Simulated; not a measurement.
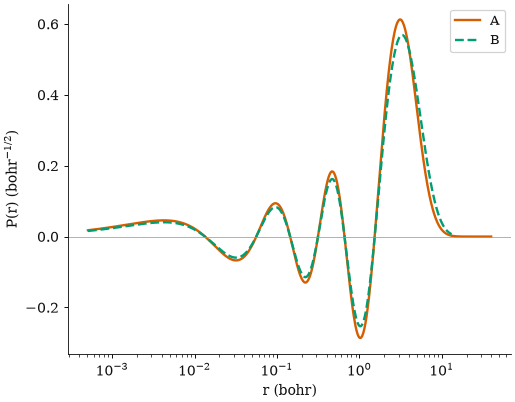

The neutral einsteinium atom was computed in two configurations: [Rn] 5f11 7s1 7d1 (high spin); [Rn] 5f11 7s2 (high spin). The calculation used the in-house radial solver at this level: scalar-relativistic Kohn-Sham, r2SCAN, spin-polarised, spherical densities, finite nucleus.

The plot shows P(r) = r R(r) of the 7s up orbital in both runs (large components where relativistic).

Q: Which curve belongs to which run?

Answer: A is [Rn] 5f11 7s1 7d1 (high spin) (⟨r⟩ = 3.57 bohr, eigenvalue −7.51 eV); B is [Rn] 5f11 7s2 (high spin) (⟨r⟩ = 3.92 bohr, eigenvalue −4.15 eV). The orbital is smaller where the other electrons screen the nucleus less.

Timing: of two timed runs behind this, the shorter took 0.55 s of wall time and the longer 1.1 s, on one thread (processor not recorded).
